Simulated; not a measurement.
# Single-point calculation, with input and output: Pt3S

Pt3S (Pm-3m, 4 atoms in the cell), computed with DFT, PBE, plane waves, PAW, no spin polarisation.

The structure was made by swapping elements on the sites of another compound; it need not be a known phase. Some settings of this run were made unusual or wrong on purpose.

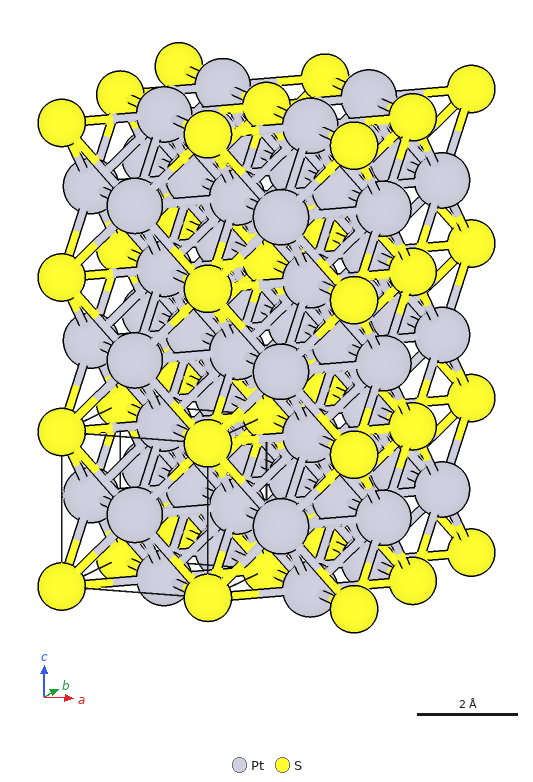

*The structure (ball-and-stick view of the cell of the calculation, repeated 2 × 2 × 3, seen slightly off an axis).*

Near neighbours in the crystal (not all of them lie inside the picture): Pt has 8 Pt at 2.25 Å and 4 S at 2.25 Å; S has 12 Pt at 2.25 Å.

Input file
```yaml
crystal:
  lattice:
    - [3.18175629, 0.0, 0.0]
    - [0.0, 3.18175629, 0.0]
    - [0.0, 0.0, 3.18175629]
  atoms:
    - { symbol: Pt, position: [0.0, 0.5, 0.5] }
    - { symbol: Pt, position: [0.5, 0.0, 0.5] }
    - { symbol: Pt, position: [0.5, 0.5, 0.0] }
    - { symbol: S, position: [0.0, 0.0, 0.0] }
basis:
  ecutwfc: 420
kpoints:
  mp_grid: { grid: [12, 12, 12] }
hamiltonian:
  xc: pbe
scf:
  occupations: { method: gaussian, width: 0.1 }
  max_iter: 80
output:
  forces: true
  eigenvalues: true
  stress: true
```

Hardware: 1 thread of Intel Xeon (Granite Rapids), 128 GiB of memory available, shared host.

Command:
```bash
dft run input.yaml --threads 1 --pin off --max-ram 2560MiB --backend cpu --events-out ev --progress --plain --runs-dir out
```

What the program printed
```
Engine: dft, x86_64-unknown-linux-gnu
Pseudopotentials: kind: paw
Pseudopotential: Pt, paw, valence charge 18, recommended cutoff 420 eV (normal), Pt.paw
Pseudopotential: S, paw, valence charge 6, recommended cutoff 420 eV (normal), S.paw
Functional definition: PBE
  parameter kappa = 0.804
  parameter beta = 0.06672455060314922
  exchange = pbe_x(kappa = kappa, mu = beta*pi^2/3)
  correlation = pbe_c(beta = beta)
Crystal: 4 atoms, lattice volume = 32.211 Å³
Basis set: ecut = 420 eV, 619 PW (Γ), exchange–correlation on 48×48×48 points (8 copies of the dense FFT grid, shifted against one another)
Bands: 36, of which v1, the nominal top of the filled ones, is band 30 counted from 1 (29 counted from 0)
Symmetry: 48 space group operations
Space group: Pm-3m (ITA 221), of the structure as read, at distance tolerance 3.2e-5 Å
k-points: 84 of 1728
Non-local potential: Pt, projectors of the file, l = 0: 3, l = 1: 2, l = 2: 2, l = 3: 1
Non-local potential: S, projectors of the file, l = 0: 2, l = 1: 2, l = 2: 2
PAW form: soft (Blöchl's): semilocal exchange-correlation on the pseudo side does not see the compensation charge
PAW one-centre angular grid: Pt, 590 points (default); XC on 64 Gauss nodes
PAW one-centre angular grid: S, 110 points (default); XC on 64 Gauss nodes
Initial density: superposition of atomic densities (neutral atoms: chi_scale 0, normalization atom), corrected by the library's trained network
Initial wavefunctions: pseudopotential atomic-orbital guess
Functional: x = pbe(κ = 0.804, μ = 0.2195149727645171), c = pbe(β = 0.06672455060314922)
SCF iter   1: F=—  HF=-38435.777900 eV  |F-HF|=—  |Δ(HF+E_count)|=         —  Δρ=3.78e-2  dr2=2.51e-1  ethr=1.77e-3  ⟨swp⟩=6.8  Hψ=13636  notcnv=0  defer=1
preconditioner: auto → Kerker (q_TF=auto, 3.026 Å⁻¹)  [metal: Δε(μ)=0.005 eV  Ē_g=14.582 eV  σ=0.100 eV  W_gap=0.03  n_scr=18 (ndim 8)  ℏωp=39.3 eV  f_vac=0.000  D(μ)=2.35/eV (n_scr^D=26)]
SCF iter   2: F=—  HF=-38435.698374 eV  |F-HF|=—  |Δ(HF+E_count)|=   7.95e-2  Δρ=2.27e-2  dr2=9.79e-2  ethr=4.19e-4  ⟨swp⟩=1.0  Hψ=3697  notcnv=0  defer=1
SCF iter   3: F=—  HF=-38435.665874 eV  |F-HF|=—  |Δ(HF+E_count)|=   3.25e-2  Δρ=2.50e-3  dr2=1.50e-3  ethr=1.63e-4  ⟨swp⟩=2.0  Hψ=4854  notcnv=0  defer=1
SCF iter   4: F=—  HF=-38435.665413 eV  |F-HF|=—  |Δ(HF+E_count)|=   4.60e-4  Δρ=3.49e-4  dr2=2.44e-5  ethr=2.50e-6  ⟨swp⟩=2.3  Hψ=5301  notcnv=0  defer=1
SCF iter   5: F=—  HF=-38435.665452 eV  |F-HF|=—  |Δ(HF+E_count)|=   3.82e-5  Δρ=1.06e-4  dr2=2.73e-6  ethr=4.07e-8  ⟨swp⟩=2.1  Hψ=5228  notcnv=0  defer=8
SCF iter   6: F=—  HF=-38435.665451 eV  |F-HF|=—  |Δ(HF+E_count)|=   4.43e-7  Δρ=2.18e-5  dr2=1.01e-7  ethr=4.55e-9  ⟨swp⟩=2.1  Hψ=4389  notcnv=0  defer=10
SCF iter   7: F=-38435.665451 eV  HF=-38435.665451 eV  |F-HF|=1.06e-9  |Δ(HF+E_count)|=   1.35e-8  Δρ=3.95e-6  dr2=2.63e-9  ethr=1.67e-10  ⟨swp⟩=8.7  Hψ=12623  notcnv=0
SCF 1 converged in 7 iterations: F = -38435.665451 eV  dr2 = 2.63e-9
  greatest PAW one-centre occupation: 1.003 electrons in one spin orbital (limit 2), on the Pt atom at site 2 (counted from 0), in its partial waves of l = 1
```

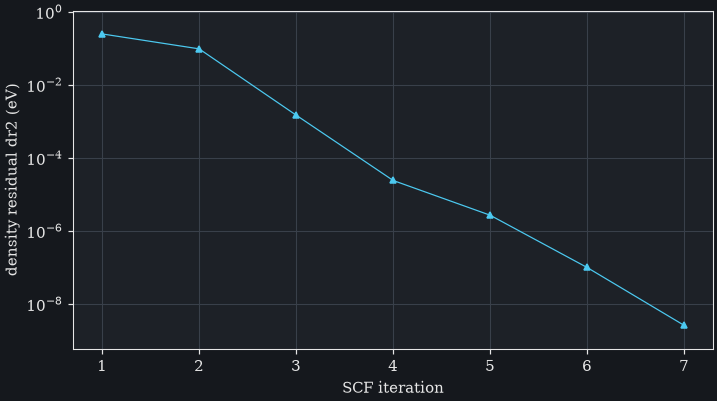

*Convergence of the self-consistent field: density residual dr2 against the SCF iteration.*

The residual falls at every step.

```
SCF converged after 7 iterations
Free energy (F): -38435.665451 eV
Harris-Foulkes:  -38435.665451 eV  (|F-HF|=1.06e-9)
Internal energy: -38435.653656 eV  (E = F + TS)
E sigma→0 (E₀):  -38435.659553 eV
Entropy (-TS):   -0.011795 eV (-2.949 meV/atom)
Fermi energy:    44.165242 eV
--- Per-component energies (eV) ---
  E_band       = 677.172487
  E_kinetic    = 2197.343265
  E_local      = -2756.344359  (includes V_loc(G=0)·N_el)
  E_nonlocal   = 657.944264
  E_hartree    = 1272.159530
  E_xc         = -931.319586
  E_vxc        = -1061.712450  (∫ρ·V_xc dr)
  E_paw        = -28987.047934  (= ΣΔE_a)
  E_vpaw       = -904.378258  (= ΣTr[D̂ρ^β])
  E_aug_tail   = 0.000639  (compensation charges beyond the density's cutoff)
  E_ewald      = -9888.389474
  E_smearing   = -0.011795  (= −TS)
  E_closure    = 0.000000  (closes the sum)
  Σ components = -38435.665451   (vs F -38435.665451, Δ=0.00e0)
--- Forces (eV/Å), atoms counted from 1 ---
  atom   1  Pt     0.00000000     0.00000000     0.00000000
  atom   2  Pt    -0.00000000    -0.00000000     0.00000000
  atom   3  Pt     0.00000000     0.00000000    -0.00000000
  atom   4  S     -0.00000000    -0.00000000     0.00000000
  max |Σ_I F_I| component: 6.94e-29 eV/Å
--- Stress (GPa, compression-positive) ---
      662.425781       0.000000       0.000000
       -0.000000     662.425781      -0.000000
        0.000000      -0.000000     662.425781
  P = ⅓ Tr σ = 662.4258 GPa (6624.258 kbar)
--- Band table (eV; the first three rows and the last of 84) ---
  k-point 0: bands = ["-58.1342", "-57.5624", "-57.5624", "-13.9648", "-13.9648", "-13.9648", "-12.2189", "-12.2189", "-12.2189", "-11.3389", "-11.3389", "-11.3389", "20.2633", "26.2343", "29.1706", "29.1706", "29.1706", "29.3606", "29.3606", "35.5492", "35.5492", "35.5492", "37.1865", "37.1865", "37.1865", "41.5481", "41.5481", "43.8337", "44.6823", "45.9623", "45.9623", "45.9623", "52.3075", "52.3075", "52.3075", "54.9937"]
  k-point 1: bands = ["-58.1257", "-57.5711", "-57.5623", "-13.9407", "-13.9407", "-13.9284", "-12.2289", "-12.2289", "-12.2246", "-11.3939", "-11.3588", "-11.3588", "20.3945", "26.3940", "29.2289", "29.2547", "29.2547", "29.2873", "29.5294", "35.0836", "35.0836", "35.3399", "37.0305", "37.8538", "37.8538", "41.3115", "41.5651", "44.2067", "44.4025", "45.3019", "45.3019", "45.9635", "51.1763", "52.8233", "52.8233", "54.7549"]
  k-point 2: bands = ["-58.1008", "-57.5965", "-57.5619", "-13.8714", "-13.8714", "-13.8204", "-12.2605", "-12.2605", "-12.2401", "-11.5524", "-11.4123", "-11.4123", "20.7768", "26.8572", "29.0161", "29.3973", "29.4780", "29.4780", "30.0239", "34.4658", "34.4658", "34.9473", "36.6054", "39.0493", "39.0493", "40.6005", "41.5977", "43.6104", "43.8958", "43.8958", "45.0173", "45.9669", "49.4481", "53.5013", "53.5013", "54.1308"]
  k-point 83: bands = ["-57.7484", "-57.7484", "-57.7484", "-14.9339", "-13.7010", "-13.7010", "-13.7010", "-11.4767", "-11.4767", "-11.3199", "-11.3199", "-11.3199", "21.5271", "29.1060", "29.1060", "29.1060", "33.3745", "33.3745", "33.3745", "34.0917", "34.0917", "34.0917", "36.7232", "36.7232", "36.7232", "38.9099", "38.9099", "41.4111", "41.9977", "44.6189", "44.6189", "44.6189", "52.5010", "52.5010", "52.5010", "54.5940"]
```

Outcome

| quantity | value |
| --- | --- |
| outcome | converged |
| space group (tolerance 0.01 Å) | Pm-3m (221) |
| electrons treated | 60 |
| free energy | −38435.6655 eV |
| Fermi energy | 44.165 eV |
| gap on the k-point mesh | none (metallic) |
| pressure | 662.43 GPa |
| largest force (length of the vector) | under 0.001 eV/Å |
| wall time | 2.5 s |
| peak memory | 0.37 GiB |

Diagnosis

A setting was made wrong on purpose: a lattice far too small (`crystal.lattice`). The atoms are squeezed together and the pressure is enormous. The program still converged, but the numbers can't be taken as results for the intended system.
